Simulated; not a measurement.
# Lattice dynamics of LiF (model cell, started as zinc blende)

Task: relax LiF (model cell, started as zinc blende), then find its harmonic phonons.

Calculated with an electronic-structure code; DFT PBEsol, scalar-relativistic, plane waves, PAW.

The structure was built from a prototype and need not be the compound's stable phase.

## Step 1: Starting point

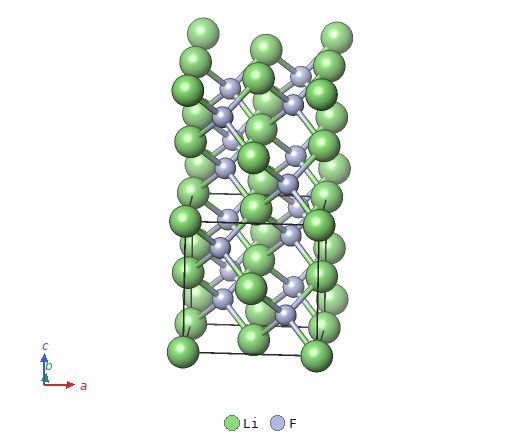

Start, viewed slightly off an axis; lithium green, fluorine light blue. 1×2×2 cells are drawn. This picture shows the conventional cell, with its axes. Bonds to atoms that aren't drawn are left out. Some periodic images of atoms are drawn too.

Coordinates:

```cif
data_structure
_symmetry_space_group_name_H-M 'P 1'
_symmetry_Int_Tables_number 1
_cell_length_a 3.2082
_cell_length_b 3.2082
_cell_length_c 3.2082
_cell_angle_alpha 60.000
_cell_angle_beta 60.000
_cell_angle_gamma 60.000
_cell_volume 23.35
loop_
_atom_site_label
_atom_site_type_symbol
_atom_site_fract_x
_atom_site_fract_y
_atom_site_fract_z
_atom_site_occupancy
Li1 Li 0.00000 0.00000 0.00000 1
F2 F 0.25000 0.25000 0.25000 1
```

## Step 2: Bringing the structure to rest

Harmonic phonons are second derivatives at a point where the forces vanish, and they are wanted at zero stress, so atoms and cell are relaxed first.

The input, input.yaml:

```yaml
crystal:
  lattice:
    - [0.0, 2.26852, 2.26852]
    - [2.26852, 0.0, 2.26852]
    - [2.26852, 2.26852, 0.0]
  atoms:
    - { symbol: Li, position: [0.0, 0.0, 0.0] }
    - { symbol: F, position: [0.25, 0.25, 0.25] }
kpoints:
  mp_grid: { grid: [8, 8, 8] }
hamiltonian:
  xc: pbesol
scf:
  occupations: { method: gaussian, width: 0.02 }
output:
  forces: true
  stress: true
  eigenvalues: true
relax:
  adjacent_minimum: "off"
  f_tol: 0.005
  max_steps: 80
  cell: { stress_tol: 0.05 }
```

Run with:

```bash
$ dft run input.yaml --threads 4 --pin off --max-ram 7168MiB --backend cpu --events-out ev --progress --plain --runs-dir out
```

Numbers of over 12 decimals in the logs are rounded to 6 here.

The log of the run:

```text
Engine: dft, aarch64-unknown-linux-gnu
Pseudopotentials: kind: paw
Pseudopotential: Li, paw, valence charge 3, recommended cutoff 420 eV (normal), Li.paw
Pseudopotential: F, paw, valence charge 7, recommended cutoff 420 eV (normal), F.paw
Functional definition: PBEsol
  exchange = pbesol_x
  correlation = pbesol_c
Crystal: 2 atoms, lattice volume = 23.348 Å³
Basis set: ecut = 420 eV, 459 PW (Γ), exchange–correlation on 48×48×48 points (8 copies of the dense FFT grid, shifted against one another)
Bands: 9, of which v1, the nominal top of the filled ones, is band 5 counted from 1 (4 counted from 0)
Symmetry: 24 space group operations
Space group: F-43m (ITA 216), of the structure as read, at distance tolerance 2.9e-5 Å
k-points: 29 of 512 (time reversal used)
Non-local potential: Li, projectors of the file, l = 0: 3, l = 1: 2, l = 2: 1
Non-local potential: F, projectors of the file, l = 0: 2, l = 1: 2, l = 2: 1
PAW form: soft (Blöchl's): semilocal exchange-correlation on the pseudo side does not see the compensation charge
PAW frozen core: F, regenerated for the run's functional, and the local potential with it (the file was generated under x = pbe(κ = 0.804, μ = 0.219515), c = pbe(β = 0.066725))
PAW one-centre angular grid: Li, 110 points (default); XC on 64 Gauss nodes
PAW one-centre angular grid: F, 110 points (default); XC on 64 Gauss nodes
Initial density: superposition of atomic densities (neutral atoms: chi_scale 0, normalization atom), corrected by the library's trained network
Initial wavefunctions: pseudopotential atomic-orbital guess
Functional: x = pbesol(κ = 0.804, μ = 0.123457), c = pbesol(β = 0.046)
SCF iter   1: F=—  HF=-1006.425666 eV  |F-HF|=—  |Δ(HF+E_count)|=         —  Δρ=1.08e-2  dr2=1.69e-2  ethr=1.77e-3  ⟨swp⟩=5.9  Hψ=1665  notcnv=0
preconditioner: auto → none  [insulator: Δε(μ)=6.804 eV  Ē_g=20.008 eV  σ=0.020 eV  W_gap=1.00  n_scr=0 (ndim 8)  ℏωp=21.7 eV  f_vac=0.135  D(μ)=0.00/eV (n_scr^D=0)  ε∞_Penn≈2.2]
SCF iter   2: F=—  HF=-1006.420375 eV  |F-HF|=—  |Δ(HF+E_count)|=   5.29e-3  Δρ=4.59e-3  dr2=2.64e-3  ethr=1.69e-4  ⟨swp⟩=2.3  Hψ=707  notcnv=0
SCF iter   3: F=—  HF=-1006.419511 eV  |F-HF|=—  |Δ(HF+E_count)|=   8.64e-4  Δρ=5.98e-4  dr2=4.97e-5  ethr=2.64e-5  ⟨swp⟩=2.3  Hψ=469  notcnv=0
SCF iter   4: F=—  HF=-1006.419561 eV  |F-HF|=—  |Δ(HF+E_count)|=   4.94e-5  Δρ=1.54e-4  dr2=2.43e-6  ethr=4.97e-7  ⟨swp⟩=2.0  Hψ=489  notcnv=0
SCF iter   5: F=—  HF=-1006.419562 eV  |F-HF|=—  |Δ(HF+E_count)|=   1.22e-6  Δρ=3.60e-5  dr2=2.43e-7  ethr=2.43e-8  ⟨swp⟩=2.3  Hψ=380  notcnv=0
SCF iter   6: F=-1006.419562 eV  HF=-1006.419562 eV  |F-HF|=2.98e-9  |Δ(HF+E_count)|=   5.85e-8  Δρ=6.85e-6  dr2=8.75e-9  ethr=1.00e-9  ⟨swp⟩=5.0  Hψ=1204  notcnv=0
SCF 1 converged in 6 iterations: F = -1006.419562 eV  dr2 = 8.75e-9
  greatest PAW one-centre occupation: 1.000 electrons in one spin orbital (limit 2), on the Li atom at site 0 (counted from 0), in its partial waves of l = 0
relax step   1: F+E_penalty+E_count = -1006.41956189 eV  Δ(F+E_penalty+E_count) = +0.000e0 eV  max|allowed force component| = 3.816e-17 eV/Å  Δτ_max = 0.0000 Å  P = -6.066 GPa  Ω = 23.348 Å³  (6 SCF iters, dr2 threshold 1.00e-7 eV, accepted)
Crystal: 2 atoms, lattice volume = 22.260 Å³
Basis set: ecut = 420 eV, 411 PW (Γ), exchange–correlation on 48×48×48 points (8 copies of the dense FFT grid, shifted against one another)
Initial density: handed on by an earlier stage of this run
Initial wavefunctions: those handed on with the density
iter 1 solved again at ethr=7.02e-6 eV; its pass at ethr=3.10e-3 eV (dr2=7.02e-4 eV) is discarded
SCF iter   1: F=—  HF=-1006.458797 eV  |F-HF|=—  |Δ(HF+E_count)|=         —  Δρ=2.28e-3  dr2=7.02e-4  ethr=7.02e-6  ⟨swp⟩=1.0  Hψ=2232  notcnv=0
preconditioner: auto → none  [insulator: Δε(μ)=7.115 eV  Ē_g=20.526 eV  σ=0.020 eV  W_gap=1.00  n_scr=0 (ndim 8)  ℏωp=22.3 eV  f_vac=0.082  D(μ)=0.00/eV (n_scr^D=0)  ε∞_Penn≈2.2]
SCF iter   2: F=—  HF=-1006.458777 eV  |F-HF|=—  |Δ(HF+E_count)|=   1.96e-5  Δρ=9.34e-4  dr2=1.47e-4  ethr=7.02e-6  ⟨swp⟩=3.0  Hψ=520  notcnv=0
SCF iter   3: F=—  HF=-1006.458901 eV  |F-HF|=—  |Δ(HF+E_count)|=   1.24e-4  Δρ=6.08e-4  dr2=5.26e-5  ethr=1.47e-6  ⟨swp⟩=2.5  Hψ=490  notcnv=0
SCF iter   4: F=—  HF=-1006.458889 eV  |F-HF|=—  |Δ(HF+E_count)|=   1.13e-5  Δρ=7.55e-5  dr2=6.56e-7  ethr=5.26e-7  ⟨swp⟩=2.2  Hψ=360  notcnv=0
SCF iter   5: F=-1006.458891 eV  HF=-1006.458891 eV  |F-HF|=1.27e-8  |Δ(HF+E_count)|=   1.15e-6  Δρ=5.94e-6  dr2=5.46e-9  ethr=2.00e-9  ⟨swp⟩=5.0  Hψ=1241  notcnv=0
SCF 2 converged in 5 iterations: F = -1006.458891 eV  dr2 = 5.46e-9
relax step   2: F+E_penalty+E_count = -1006.45889064 eV  Δ(F+E_penalty+E_count) = -3.933e-2 eV  max|allowed force component| = 1.619e-17 eV/Å  Δτ_max = 0.0000 Å  P = -4.325 GPa  Ω = 22.260 Å³  energy of the carried Pulay correction = +3.858e-3 eV  (5 SCF iters, dr2 threshold 2.00e-7 eV, accepted)
Crystal: 2 atoms, lattice volume = 19.954 Å³
Basis set: ecut = 420 eV, 387 PW (Γ), exchange–correlation on 48×48×48 points (8 copies of the dense FFT grid, shifted against one another)
iter 1 solved again at ethr=3.73e-5 eV; its pass at ethr=3.10e-3 eV (dr2=3.73e-3 eV) is discarded
SCF iter   1: F=—  HF=-1006.495961 eV  |F-HF|=—  |Δ(HF+E_count)|=         —  Δρ=5.62e-3  dr2=3.73e-3  ethr=3.73e-5  ⟨swp⟩=1.0  Hψ=2307  notcnv=0
preconditioner: auto → none  [insulator: Δε(μ)=7.644 eV  Ē_g=21.533 eV  σ=0.020 eV  W_gap=1.00  n_scr=0 (ndim 8)  ℏωp=23.5 eV  f_vac=0.044  D(μ)=0.00/eV (n_scr^D=0)  ε∞_Penn≈2.2]
SCF iter   2: F=—  HF=-1006.495647 eV  |F-HF|=—  |Δ(HF+E_count)|=   3.14e-4  Δρ=2.11e-3  dr2=7.12e-4  ethr=3.73e-5  ⟨swp⟩=3.0  Hψ=520  notcnv=0
SCF iter   3: F=—  HF=-1006.495889 eV  |F-HF|=—  |Δ(HF+E_count)|=   2.42e-4  Δρ=1.62e-3  dr2=3.15e-4  ethr=7.12e-6  ⟨swp⟩=2.8  Hψ=509  notcnv=0
SCF iter   4: F=—  HF=-1006.495852 eV  |F-HF|=—  |Δ(HF+E_count)|=   3.74e-5  Δρ=1.55e-4  dr2=2.65e-6  ethr=3.15e-6  ⟨swp⟩=2.0  Hψ=374  notcnv=0
SCF iter   5: F=—  HF=-1006.495890 eV  |F-HF|=—  |Δ(HF+E_count)|=   3.82e-5  Δρ=1.12e-5  dr2=1.42e-8  ethr=2.00e-9  ⟨swp⟩=3.3  Hψ=1406  notcnv=0
SCF iter   6: F=-1006.495890 eV  HF=-1006.495890 eV  |F-HF|=8.94e-10  |Δ(HF+E_count)|=   2.73e-8  Δρ=1.39e-6  dr2=3.52e-10  ethr=1.42e-10  ⟨swp⟩=1.4  Hψ=791  notcnv=0
SCF 3 converged in 6 iterations: F = -1006.495890 eV  dr2 = 3.52e-10
relax step   3: F+E_penalty+E_count = -1006.49588987 eV  Δ(F+E_penalty+E_count) = -3.700e-2 eV  max|allowed force component| = 2.139e-17 eV/Å  Δτ_max = 0.0000 Å  P = +0.827 GPa  Ω = 19.954 Å³  energy of the carried Pulay correction = +1.267e-2 eV  (6 SCF iters, dr2 threshold 2.00e-7 eV, accepted)
[... from here on, the SCF cycles and remarks between the steps are left out ...]
relax step   4: F+E_penalty+E_count = -1006.49529640 eV  Δ(F+E_penalty+E_count) = +5.935e-4 eV  max|allowed force component| = 2.139e-17 eV/Å  Δτ_max = 0.0000 Å  P = -0.098 GPa  Ω = 20.292 Å³  energy of the carried Pulay correction = +1.133e-2 eV  (4 SCF iters, dr2 threshold 2.00e-7 eV, accepted)
relax step   5: F+E_penalty+E_count = -1006.49545204 eV  Δ(F+E_penalty+E_count) = -1.556e-4 eV  max|allowed force component| = 2.776e-17 eV/Å  Δτ_max = 0.0000 Å  P = -0.002 GPa  Ω = 20.255 Å³  energy of the carried Pulay correction = +1.147e-2 eV  (4 SCF iters, dr2 threshold 2.41e-8 eV, accepted)
relax step   6: F+E_penalty+E_count = -1006.49067987 eV  Δ(F+E_penalty+E_count) = +4.772e-3 eV  max|allowed force component| = 1.735e-17 eV/Å  Δτ_max = 0.0000 Å  P = -0.592 GPa  Ω = 20.255 Å³  stress off target by 5.92e-1 GPa  SCF on the basis re-selected at this cell (its energy is not comparable with the rows above)  (5 SCF iters)
relax step   7: F+E_penalty+E_count = -1006.49191593 eV  Δ(F+E_penalty+E_count) = -1.236e-3 eV  max|allowed force component| = 2.544e-17 eV/Å  Δτ_max = 0.0000 Å  P = +0.055 GPa  Ω = 20.034 Å³  energy of the carried Pulay correction = +8.620e-4 eV  (4 SCF iters, dr2 threshold 2.00e-7 eV, accepted)
relax step   8: F+E_penalty+E_count = -1006.49184555 eV  Δ(F+E_penalty+E_count) = +7.038e-5 eV  max|allowed force component| = 2.776e-17 eV/Å  Δτ_max = 0.0000 Å  P = -0.002 GPa  Ω = 20.053 Å³  energy of the carried Pulay correction = +7.885e-4 eV  (4 SCF iters, dr2 threshold 7.60e-9 eV, accepted)
relax step   9: F+E_penalty+E_count = -1006.49115195 eV  Δ(F+E_penalty+E_count) = +6.936e-4 eV  max|allowed force component| = 3.238e-17 eV/Å  Δτ_max = 0.0000 Å  P = -0.058 GPa  Ω = 20.053 Å³  stress off target by 5.76e-2 GPa  SCF on the basis re-selected at this cell (its energy is not comparable with the rows above)  (5 SCF iters)
relax step  10: F+E_penalty+E_count = -1006.49123165 eV  Δ(F+E_penalty+E_count) = -7.970e-5 eV  max|allowed force component| = 2.776e-17 eV/Å  Δτ_max = 0.0000 Å  P = -0.002 GPa  Ω = 20.034 Å³  energy of the carried Pulay correction = +7.609e-5 eV  (4 SCF iters, dr2 threshold 8.29e-9 eV, accepted)
iter 1 solved again at ethr=4.41e-8 eV; its pass at ethr=3.10e-3 eV (dr2=4.41e-6 eV) is discarded
SCF iter   1: F=—  HF=-1006.491028 eV  |F-HF|=—  |Δ(HF+E_count)|=         —  Δρ=2.47e-5  dr2=2.04e-8  ethr=4.41e-8  ⟨swp⟩=2.1  Hψ=2307  notcnv=0
preconditioner: auto → none  [insulator: Δε(μ)=7.675 eV  Ē_g=21.532 eV  σ=0.020 eV  W_gap=1.00  n_scr=0 (ndim 8)  ℏωp=23.5 eV  f_vac=0.071  D(μ)=0.00/eV (n_scr^D=0)  ε∞_Penn≈2.2]
SCF iter   2: F=—  HF=-1006.491067 eV  |F-HF|=—  |Δ(HF+E_count)|=   3.90e-5  Δρ=1.03e-5  dr2=9.53e-9  ethr=2.04e-10  ⟨swp⟩=2.0  Hψ=406  notcnv=0
SCF iter   3: F=—  HF=-1006.491067 eV  |F-HF|=—  |Δ(HF+E_count)|=  5.41e-10  Δρ=5.69e-6  dr2=8.42e-10  ethr=9.53e-11  ⟨swp⟩=2.3  Hψ=362  notcnv=0
SCF iter   4: F=—  HF=-1006.491067 eV  |F-HF|=—  |Δ(HF+E_count)|=  8.18e-10  Δρ=2.56e-6  dr2=1.83e-10  ethr=8.42e-12  ⟨swp⟩=2.0  Hψ=377  notcnv=0
SCF iter   5: F=-1006.491067 eV  HF=-1006.491067 eV  |F-HF|=8.07e-12  |Δ(HF+E_count)|=  1.82e-10  Δρ=6.68e-7  dr2=1.67e-11  ethr=1.00e-12  ⟨swp⟩=3.0  Hψ=1030  notcnv=0
SCF 11 converged in 5 iterations: F = -1006.491067 eV  dr2 = 1.67e-11
relax step  11: F+E_penalty+E_count = -1006.49106742 eV  Δ(F+E_penalty+E_count) = +1.642e-4 eV  max|allowed force component| = 2.891e-17 eV/Å  Δτ_max = 0.0000 Å  P = -0.006 GPa  Ω = 20.034 Å³  stress off target by 6.44e-3 GPa  SCF on the basis re-selected at this cell (its energy is not comparable with the rows above)  (5 SCF iters)
basis re-selected at this cell: Δ(F+E_penalty+E_count) = +1.642e-4 eV, ΔP = -0.004 GPa vs the last step (what re-selecting the basis moved, of the pressure what is left beyond the Pulay correction that the steps carried, after the strain that the cell walked since its last selection, with what the two solves' SCF thresholds leave and, on support functions, any second-order correction that the steps lacked; it is no m [...]
SCF converged after 5 iterations
Free energy (F): -1006.491067 eV
Harris-Foulkes:  -1006.491067 eV  (|F-HF|=8.07e-12)
Internal energy: -1006.491067 eV  (E = F + TS)
E sigma→0 (E₀):  -1006.491067 eV
Fermi energy:    2.801064 eV
--- Per-component energies (eV) ---
  E_band       = -132.610023
  E_kinetic    = 229.764827
  E_local      = -737.351334  (includes V_loc(G=0)·N_el)
  E_nonlocal   = 40.926410
  E_hartree    = 264.047474
  E_xc         = -90.064121
  E_vxc        = -116.239450  (∫ρ·V_xc dr)
  E_paw        = -213.522660  (= ΣΔE_a)
  E_vpaw       = -77.807475  (= ΣTr[D̂ρ^β])
  E_aug_tail   = 0.001955  (compensation charges beyond the density's cutoff)
  E_ewald      = -500.336061
  E_core_change = 0.042443  (= ΣΔE_core)
  E_smearing   = -0.000000  (= −TS)
  E_closure    = 0.000000  (closes the sum)
  Σ components = -1006.491067   (vs F -1006.491067, Δ=0.00e0)
--- Forces (eV/Å), atoms counted from 1 ---
  atom   1  Li    -0.00000000    -0.00000000    -0.00000000
  atom   2  F     -0.00000000    -0.00000000    -0.00000000
  max |Σ_I F_I| component: 1.18e-16 eV/Å
--- Stress (GPa, compression-positive) ---
       -0.006439      -0.000000      -0.000000
       -0.000000      -0.006439       0.000000
       -0.000000       0.000000      -0.006439
  P = ⅓ Tr σ = -0.0064 GPa (-0.064 kbar)
--- Band table (eV; the first three rows and the last of 29) ---
  k-point 0: bands = ["-40.7358", "-20.2264", "-1.0363", "-1.0363", "-1.0363", "6.6384", "18.2302", "18.2302", "18.2302"]
  k-point 1: bands = ["-40.7301", "-20.2016", "-1.3731", "-1.0757", "-1.0757", "7.0774", "17.8375", "18.3099", "18.3099"]
  k-point 2: bands = ["-40.7164", "-20.1399", "-2.1103", "-1.1684", "-1.1684", "8.2164", "16.4981", "18.2986", "18.2986"]
  k-point 28: bands = ["-40.6845", "-19.9921", "-2.4857", "-2.0034", "-1.8026", "10.8251", "14.2814", "15.5202", "18.8865"]
--- Relaxed structure (8 steps of the walk, 8 accepted, 3 SCFs on fresh bases) ---
  F+E_penalty+E_count = -1006.49106742 eV   max|allowed force component| = 2.891e-17 eV/Å   (the final SCF, on the basis selected at the relaxed cell)
  cell:  # Å, volume = 20.0336 Å³
    - [0, 2.155642, 2.155642]
    - [2.155642, 0, 2.155642]
    - [2.155642, 2.155642, 0]
  atoms:
    - { symbol: Li, position: [0, 0, 0] }
    - { symbol: F, position: [0.25, 0.25, 0.25] }
```

It took 12 s on 4 threads of Arm Neoverse N1, shared host; peak memory 0.28 GiB; 18 s of CPU time.

Relaxation path:

| step | energy less that of the first step (eV) | largest force component (eV/Å) | pressure (GPa) | volume (Å³) |
| --- | --- | --- | --- | --- |
| 1 | 0.0000 | 0.0000 | -6.07 | 23.35 |
| 2 | -0.0393 | 0.0000 | -4.32 | 22.26 |
| 3 | -0.0763 | 0.0000 | 0.83 | 19.95 |
| 4 | -0.0757 | 0.0000 | -0.10 | 20.29 |
| 5 | -0.0759 | 0.0000 | 0.00 | 20.26 |
| 6* | -0.0711 | 0.0000 | -0.59 | 20.26 |
| 7 | -0.0724 | 0.0000 | 0.06 | 20.03 |
| 8 | -0.0723 | 0.0000 | 0.00 | 20.05 |
| 9* | -0.0716 | 0.0000 | -0.06 | 20.05 |
| 10 | -0.0717 | 0.0000 | 0.00 | 20.03 |
| 11* | -0.0715 | 0.0000 | -0.01 | 20.03 |

Relaxation steps marked * repeat the geometry before them on a plane-wave basis chosen anew for their cell, so energy and pressure can jump there.

The run keeps the 24 symmetry operations that it works with, so distortions that break them were not tested.

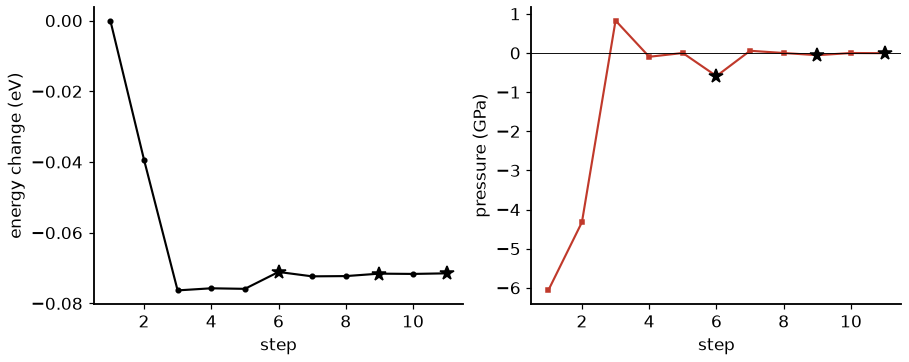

Energy and pressure along the relaxation. Stars mark steps on a basis chosen anew.

| conventional cell, symmetrised | before | after | change |
| --- | --- | --- | --- |
| a (Å) | 4.537 | 4.311 | -5.0 % |
| b (Å) | 4.537 | 4.311 | -5.0 % |
| c (Å) | 4.537 | 4.311 | -5.0 % |
| volume (Å³/atom) | 11.67 | 10.02 | -14.2 % |

The relaxed structure:

```xyz
2
Lattice="0.0000 2.1556 2.1556 2.1556 0.0000 2.1556 2.1556 2.1556 0.0000" Properties=species:S:1:pos:R:3 pbc="T T T"
Li    0.0000    0.0000    0.0000
F     1.0778    1.0778    1.0778
```

Numbers from this step:

* pressure: -0.006439 GPa
* gap on the k-mesh: 7.675 eV
* volume per atom: 10.02 Å³
* direct gap on mesh: 7.675 eV

In this step the volume went from 11.67 to 10.02 Å³/atom.

## Step 3: Relaxation

The relaxation is repeated from its end on the same settings, as a check that it has come to rest.

input.yaml: that of step 2 with these lines changed.

```diff
@@ -2,5 +2,5 @@
   lattice:
-    - [0.0, 2.26852, 2.26852]
-    - [2.26852, 0.0, 2.26852]
-    - [2.26852, 2.26852, 0.0]
+    - [0.0, 2.1556418767, 2.1556418767]
+    - [2.1556418767, 0.0, 2.1556418767]
+    - [2.1556418767, 2.1556418767, 0.0]
   atoms:
```

The log of the run:

```text
[...]
Crystal: 2 atoms, lattice volume = 20.034 Å³
Basis set: ecut = 420 eV, 387 PW (Γ), exchange–correlation on 48×48×48 points (8 copies of the dense FFT grid, shifted against one another)
Bands: 9, of which v1, the nominal top of the filled ones, is band 5 counted from 1 (4 counted from 0)
Symmetry: 24 space group operations
[...]
k-points: 29 of 512 (time reversal used)
[...]
P = ⅓ Tr σ = -0.0065 GPa (-0.065 kbar)
--- Band table (eV; the first three rows and the last of 29) ---
[...]
--- Relaxed structure (1 steps of the walk, 1 accepted, 1 SCFs on fresh bases) ---
[...]
cell:  # Å, volume = 20.0336 Å³
    - [0.0, 2.1556418767, 2.1556418767]
    - [2.1556418767, 0.0, 2.1556418767]
    - [2.1556418767, 2.1556418767, 0.0]
  atoms:
    - { symbol: Li, position: [0.0, 0.0, 0.0] }
    - { symbol: F, position: [0.250000, 0.250000, 0.250000] }
[key lines of the parts left out:]
SCF converged after 4 iterations
Free energy (F): -1006.491067 eV
Fermi energy:    2.801062 eV
```

Wall time 2.3 s (4 threads); peak memory 0.27 GiB; 3.3 s of CPU time.

Little changed from the start: no atom moved by 0.005 Å and no cell edge by 0.1 %.

This step gave:

* pressure: -0.006487 GPa

In this step the volume went from 10.02 to 10.02 Å³/atom.

[end of part 1 of 3]

[Logs are printed without paths, hosts, clocks, repeated set-up lines and the standing remarks that a program may print on its own settings, such as how far it seeks lower states.]

[Hosts, paths, dates, database ids (printed as entryN), source tags and the programs' standing remarks are cut or masked in the printed files.]
